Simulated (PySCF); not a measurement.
# PNH4 (SMILES N=[PH3]): QCISD(T)/STO-3G

What is the energy change on altering one bond length of PNH4 at QCISD(T)/STO-3G? 

The results are computed with PySCF 2.14.0.

11 further runs of the same task are left out: 11 set aside as unsound or not needed.

### 1 Starting point

PNH4: 6 atoms, total charge 0, spin state singlet. SMILES: `N=[PH3]`. The shape is that of a GFN2-xTB optimisation.

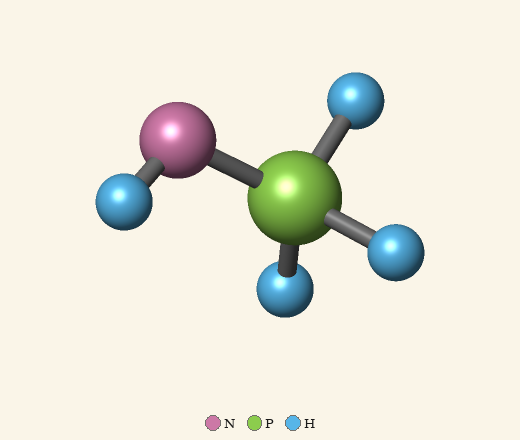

The structure, seen from a chosen angle (nitrogen pink, phosphorus green, hydrogen blue).

### 2 A single-point energy at QCISD(T)/STO-3G

calc.py reads:

```python
# N=[PH3]
from pyscf import gto, cc

mol = gto.M(
    atom='''
N      0.614450    -0.712610     0.868100
P     -0.156770     0.225050    -0.081540
H      1.035260    -1.519270     0.433750
H     -1.299680    -0.179570    -0.781270
H      0.465280     0.930830    -1.118320
H     -0.658550     1.255570     0.679280
''',
    basis='sto-3g',
    charge=0,
    max_memory=1860,
    verbose=3,
)

mf = mol.RHF()
mf.conv_tol = 1e-10
mf.kernel()
if not mf.converged:
    mf = mf.newton().run(mf.mo_coeff, mf.mo_occ)

mycc = cc.QCISD(mf, frozen=6)
mycc.kernel()
e_t = mycc.qcisd_t()
e_final = mycc.e_tot + e_t
print(f'total energy: {e_final:.8f} hartree')
```

Launch:

```
OMP_NUM_THREADS=1 python calc.py
```

Output:

```text
converged SCF energy = -392.802120205831
E(QCISD) = -392.9239596642271  E_corr = -0.1218394583965391
QCISD(T) correction = -0.00286458510004696
total energy: -392.92682425 hartree
```

Run time: 0.64 s. Hardware: 1 thread of Arm Neoverse V2, shared host; peak memory 0.12 GiB.

### 3 The distorted shape

run.py reads:

```python
from pyscf import gto, cc

mol = gto.Mole()
mol.atom = '''
N        2.002637      -2.400386       2.577440
P       -0.156770       0.225050      -0.081540
H        2.423447      -3.207046       2.143090
H       -1.299680      -0.179570      -0.781270
H        0.465280       0.930830      -1.118320
H       -0.658550       1.255570       0.679280
'''
mol.verbose = 3
mol.max_memory = 1860
mol.basis = 'sto-3g'
mol.spin = 0
mol.build()

calc0 = mol.RHF()
calc0.conv_tol = 1e-10
calc0.kernel()
if not calc0.converged:
    calc0 = calc0.newton().run(calc0.mo_coeff, calc0.mo_occ)

mycc = cc.QCISD(calc0, frozen=6)
mycc.kernel()
e_t = mycc.qcisd_t()
energy = mycc.e_tot + e_t
print('E = %.10f Eh' % energy)
```

Launch:

```
OMP_NUM_THREADS=1 python run.py
```

Output:

```text
converged SCF energy = -392.760559100276
E(QCISD) = -392.8798053196404  E_corr = -0.1192462193642981
QCISD(T) correction = -0.000171031894836372
E = -392.8799763515 Eh
```

Run time: 0.7 s. Hardware: 1 thread of Arm Neoverse V2, shared host; peak memory 0.12 GiB.

### 4 Outcome

At QCISD(T)/STO-3G, 6 core orbitals frozen:

| quantity | value |
| --- | --- |
| first shape: total energy | -392.92682 Eh |
| first shape: dipole moment (Hartree–Fock density) | 3.83 D |
| first shape: HOMO energy (Hartree–Fock orbitals) | -5.75 eV |
| first shape: LUMO energy (Hartree–Fock orbitals) | 12.12 eV |
| first shape: HOMO–LUMO gap (Hartree–Fock orbitals) | 17.87 eV |
| first shape: correlation energy (6 core orbitals frozen) | -124.7 mEh |
| first shape: (T) correction | -2.86 mEh |
| first shape: T1 diagnostic | 0.019 |
| distorted shape: total energy | -392.87998 Eh |
| distorted shape: dipole moment (Hartree–Fock density) | 1.01 D |
| distorted shape: HOMO energy (Hartree–Fock orbitals) | -7.33 eV |
| distorted shape: LUMO energy (Hartree–Fock orbitals) | 5.96 eV |
| distorted shape: HOMO–LUMO gap (Hartree–Fock orbitals) | 13.29 eV |
| distorted shape: correlation energy (6 core orbitals frozen) | -119.4 mEh |
| distorted shape: (T) correction | -0.17 mEh |
| distorted shape: T1 diagnostic | 0.005 |
| energy change with the N1–P2 bond stretched from 1.541 to 4.316 Å | 1.275 eV |

What this shows: With the N1–P2 bond stretched from 1.541 to 4.316 Å the energy rises by 1.27 eV (29 kcal/mol). The first shape isn't relaxed at this level, so the change isn't measured from a minimum. A restricted reference can't describe the breaking bond well at this length. The minimal basis adds a large error of its own. The triples (first shape) make up 2.3 % of the correlation energy. Mulliken charges (distorted shape) of the mean-field density run from -0.12 on N1 to +0.34 on P2. The triples (distorted shape) make up 0.1 % of the correlation energy.
